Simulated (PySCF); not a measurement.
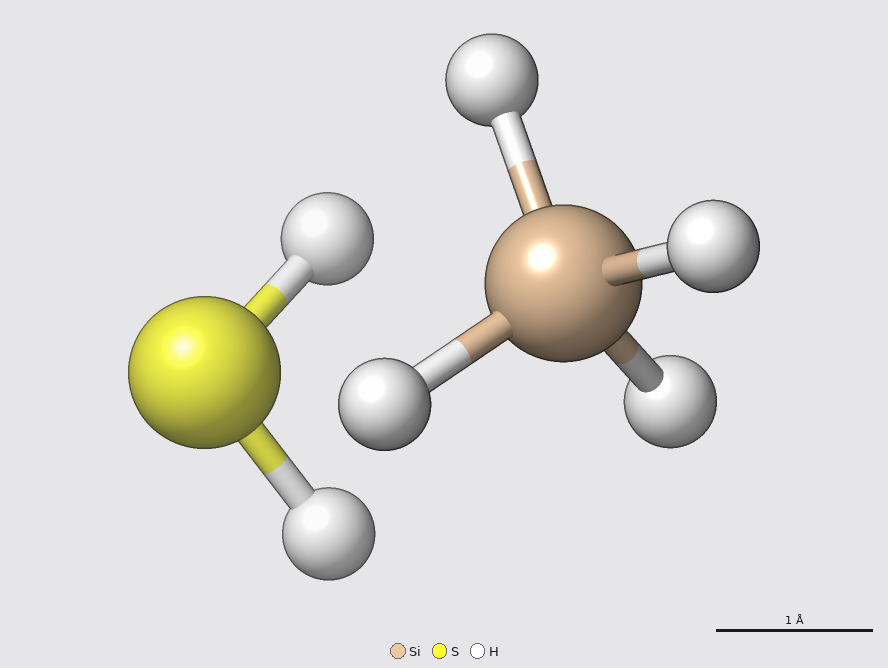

A ball-and-stick model of a molecule. Every bond is drawn as one stick, whatever its order.

The geometry was computed by an optimisation with PBE0-D4/def2-TZVP. No frequency run is at hand to confirm it as a minimum.

Q: Count the atoms of each element.

A: H₆SSi, 8 atoms: 6 hydrogen, 1 sulfur and 1 silicon. Judged by distances it falls into 2 fragments: SiH4, H2S.

Q: How many sets of symmetry-equivalent atoms are there?

A: 8: 1 Si, 1 S, 1 H, 1 H, 1 H, 1 H, 1 H, 1 H.

Q: How many bonds of each kind are drawn?

A: 4 Si–H, 2 S–H. Sticks follow a distance rule.

Q: Which point group does it belong to?

A: C1.

Time and hardware: the PBE0-D4/def2-TZVP run behind this (8 atoms in its input) took 1.7 min of wall time on 4 threads of Arm Neoverse V2. The host was shared with other jobs.
